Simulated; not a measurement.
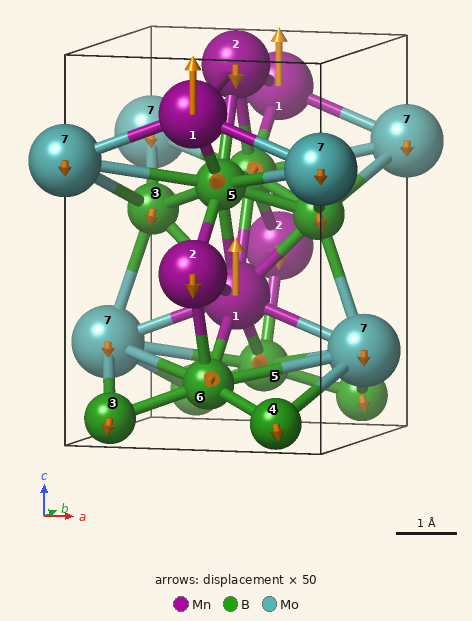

A relaxation of solid Mn$_{2}$B$_{4}$Mo (a generated structure, set up in Amm2) (coarse preliminary run). The starting structure is drawn; orange arrows show the displacements (the part carried along by the change of the cell is left out), magnified 50 times.

A ball-and-stick model of the conventional cell (2 times the calculation's cell), seen slightly off an axis. Lengths and directions refer to the drawn axes.

All numbers below come from an electronic-structure code, DFT PBE, scalar-relativistic, plane waves, PAW. Set-up: plane-wave cutoff 420 eV; k-point mesh 4 × 4 × 4; occupations gaussian; smearing width 0.1 eV; collinear spin; cell and atoms relaxed; force threshold 0.04 eV/Å; at most 70 steps.

Atoms of which element are displaced furthest, and by how much?

Manganese: up to 0.020 Å, against 0.009 Å for boron.

What happened in the run?

After 2 accepted moves (3 points after the start) the energy has fallen by 1.6 meV per atom. Largest force component: 0.43 eV/Å at the start, 0.026 eV/Å at the end. The pressure goes from 0.82 to 0.07 GPa. At 1 point the geometry stayed and the basis and grid were re-selected for the new cell (energy shift of less than 0.05 meV per atom at most each time). The largest move relative to the cell is that of Mn1, 0.020 Å along +c. By element the largest moves are Mn 0.020 Å, B 0.009 Å, Mo 0.006 Å. Cell: a 4.546 → 4.536 Å (−0.2 %), b 4.761 → 4.740 Å (−0.4 %), c 6.648 → 6.711 Å (+1.0 %). Volume +0.3 %. Some distances before and after: Mn1–Mn2 2.721 → 2.776 Å, B3–Mo7 2.427 → 2.446 Å, Mn1–Mn2 (another image) 2.455 → 2.440 Å, B5–Mo7 2.782 → 2.769 Å. The space group stays Amm2 (No. 38). The program noted that the starting moments weren't kept. The run took 100 s on 1 thread of Intel(R) Xeon(R) Platinum 8259CL CPU @ 2.50GHz (Skylake/Cascade Lake), with other jobs on the host, peak memory 0.46 GiB.

Limits of the set-up: the k-point mesh is coarse for a cell with partly filled bands.
